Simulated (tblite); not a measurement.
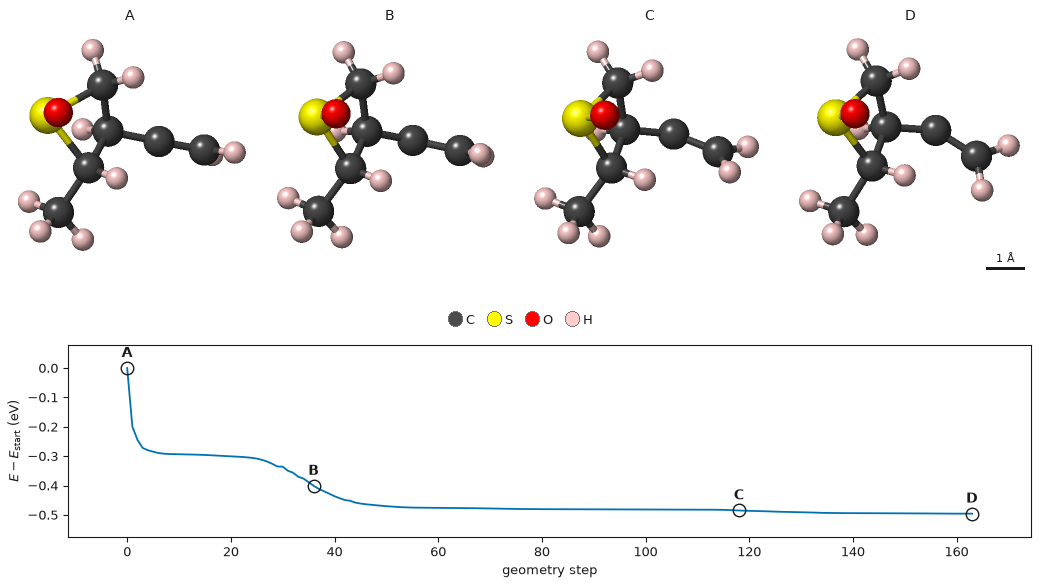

Frames of a relaxation of C6H9OS (multiplicity 2), marked on the history of the run. The picture is a ball-and-stick view, seen from a free direction.

These are results of GFN2-xTB geometry optimisation, gas phase in tblite 0.8.0, not measurements. 

**Describe the path.**

An H atom moves most after the best rigid fit: 1.34 Å. Largest moves by element: H 1.34 Å, O 0.46 Å, C 0.37 Å, S 0.31 Å. Near-neighbour distances that change, for instance: O–S 1.507 → 1.459 Å, C–H 1.105 → 1.086 Å, C–C 1.574 → 1.555 Å, C–C 1.548 → 1.533 Å. Bond angles that change, for instance: C–C–C 178.4° → 144.1°, H–C–H 119.0° → 113.8°, S–C–H 111.7° → 107.0°. The energy falls by 0.496 eV in 163 geometry steps. The run took 0.91 s on 1 thread of Arm Neoverse V2, with other jobs on the host. From step 0 to 36: an H atom moves most (0.56 Å), energy −0.401 eV. From step 36 to 118: an H atom moves most (0.57 Å), energy −0.084 eV. From step 118 to 163: an H atom moves most (0.67 Å), energy −0.011 eV.

```json
{"step": "0", "E − E(0), eV": "0.0000"}
{"step": "1", "E − E(0), eV": "-0.1992"}
{"step": "2", "E − E(0), eV": "-0.2451"}
{"step": "3", "E − E(0), eV": "-0.2722"}
{"step": "4", "E − E(0), eV": "-0.2799"}
{"step": "5", "E − E(0), eV": "-0.2844"}
{"step": "6", "E − E(0), eV": "-0.2893"}
{"step": "7", "E − E(0), eV": "-0.2914"}
{"step": "8", "E − E(0), eV": "-0.2926"}
{"step": "9", "E − E(0), eV": "-0.2932"}
{"step": "10", "E − E(0), eV": "-0.2935"}
{"step": "18", "E − E(0), eV": "-0.2989"}
{"step": "26", "E − E(0), eV": "-0.3125"}
{"step": "34", "E − E(0), eV": "-0.3761"}
{"step": "42", "E − E(0), eV": "-0.4494"}
{"step": "50", "E − E(0), eV": "-0.4704"}
{"step": "58", "E − E(0), eV": "-0.4757"}
{"step": "66", "E − E(0), eV": "-0.4769"}
{"step": "74", "E − E(0), eV": "-0.4795"}
{"step": "82", "E − E(0), eV": "-0.4805"}
{"step": "91", "E − E(0), eV": "-0.4809"}
{"step": "99", "E − E(0), eV": "-0.4813"}
{"step": "107", "E − E(0), eV": "-0.4816"}
{"step": "115", "E − E(0), eV": "-0.4828"}
{"step": "123", "E − E(0), eV": "-0.4878"}
{"step": "131", "E − E(0), eV": "-0.4914"}
{"step": "139", "E − E(0), eV": "-0.4940"}
{"step": "147", "E − E(0), eV": "-0.4944"}
{"step": "155", "E − E(0), eV": "-0.4952"}
{"step": "163", "E − E(0), eV": "-0.4958"}
```
